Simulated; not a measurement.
# KCr: what the fields show

Input

```
crystal:
  lattice:
    - [5.8258571729, 0.0, 0.0]
    - [0.0, 3.4647445555, 0.0]
    - [0.0, 0.0, 6.947562049]
  atoms:
    - { symbol: K, position: [0.75, 0.0, 0.6675254298] }
    - { symbol: K, position: [0.25, 0.0, 0.3324745702] }
    - { symbol: Cr, position: [0.75, 0.5, 0.1128117249], spin: 4.88 }
    - { symbol: Cr, position: [0.25, 0.5, 0.8871882751], spin: 4.88 }
basis:
  ecutwfc: 420
kpoints:
  mp_grid: { grid: [8, 14, 8] }
hamiltonian:
  xc: pbe
scf:
  occupations: { method: gaussian, width: 0.1 }
output:
  forces: true
  stress: true
  eigenvalues: true
  populations: true
  write_density: true
  write_potential: true
  elf: true
  volumetric_format: npy
magnetization:
  spin_polarized: true
relax:
  adjacent_minimum: "off"
  f_tol: 0.01
  max_steps: 80
  cell: { stress_tol: 0.05 }
```

Command:

```sh
dft run input.yaml --threads 1 --pin off --max-ram 2560MiB --backend cpu --events-out ev --progress --plain --runs-dir out
```

Below, planes, directions and counts refer to the conventional cell (a = 5.54 Å, b = 3.53 Å, c = 7.49 Å, α = 90.00°, β = 90.00°, γ = 90.00°).

The fields are those of the run's last geometry, not of the input's.

Space group Pmma; started from the AuCd (B19)_51 prototype, which need not be the ambient phase; the SCF solution may not be the lowest one; the program warned that another magnetic order may lie lower; spin-polarised.

The calculation used DFT PBE, scalar-relativistic, plane waves, PAW.

The density is the valence pseudo-density of a PAW calculation; it isn't the true density close to the nuclei.

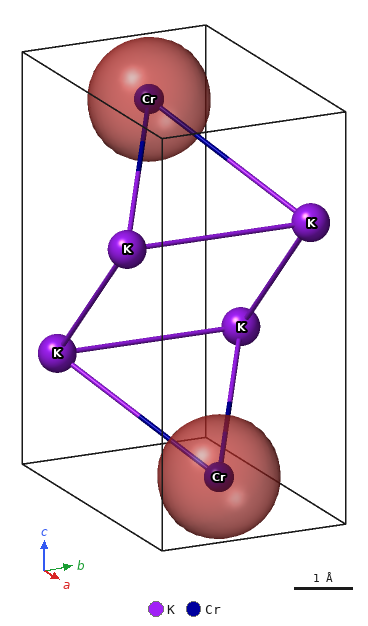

Figure 1. Isosurface of the magnetisation density (up minus down) at +0.15 e/Å³ (red), seen at an oblique angle. Sticks mark near contacts.

Which atoms carry the moments, and with what signs?

The largest spin moments sit on Cr: +4.3 μB (×2) in one cell of 4 atoms: parallel main moments (a ferromagnetic arrangement) in this solution. The cell of the calculation (4 atoms) carries 10.0 μB of net spin moment.

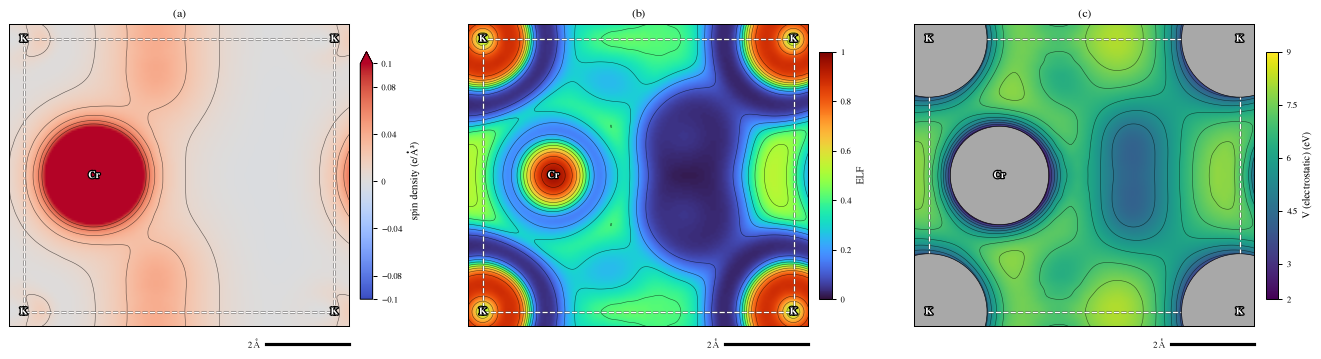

Figure 2. (a) spin density; (b) ELF; (c) electrostatic potential (local pseudopotential plus Hartree) felt by an electron on the (110) plane of the conventional cell. Grey discs cover the atomic cores in the potential map.

What do the fields say about this system?

Atoms in the plane: K and Cr. K–Cr (3.70 Å): the ELF is about 0.20 at the midpoint: no shared electron pair shows on this line. The features right at K and Cr lie inside the PAW spheres, where the map follows smoothed inner orbitals and isn't to be read closely.

Run time: the PBE cell relaxation behind this (4 atoms in its input) took 26 min of wall time on one thread of Arm Neoverse V1, with a peak memory of 1.4 GiB. The host was shared, and the program was a development build.
